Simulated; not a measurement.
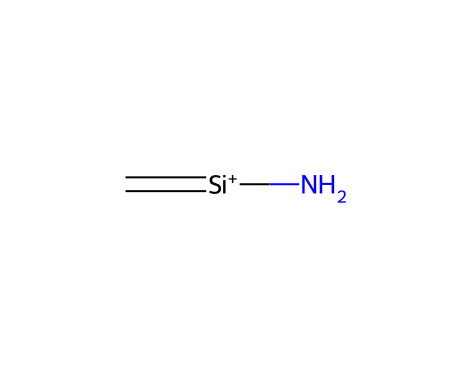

(Drawn from a calculation with the program.)

Skeletal drawing of a molecule. State: charge +1, singlet.

Q: Write the SMILES.

A: C=[Si+]N

Q: Give the formula, hydrogens included.

A: CH4NSi, charge +1.

Q: An optimisation with PBE0-D4/def2-TZVP gave a structure of which point group?

A: Cs.

Cost: the PBE0-D4/def2-TZVP relaxation behind this (7 atoms in its input) took 20 s on 2 threads of Arm Neoverse V2. The host was shared, and the program was a development build.
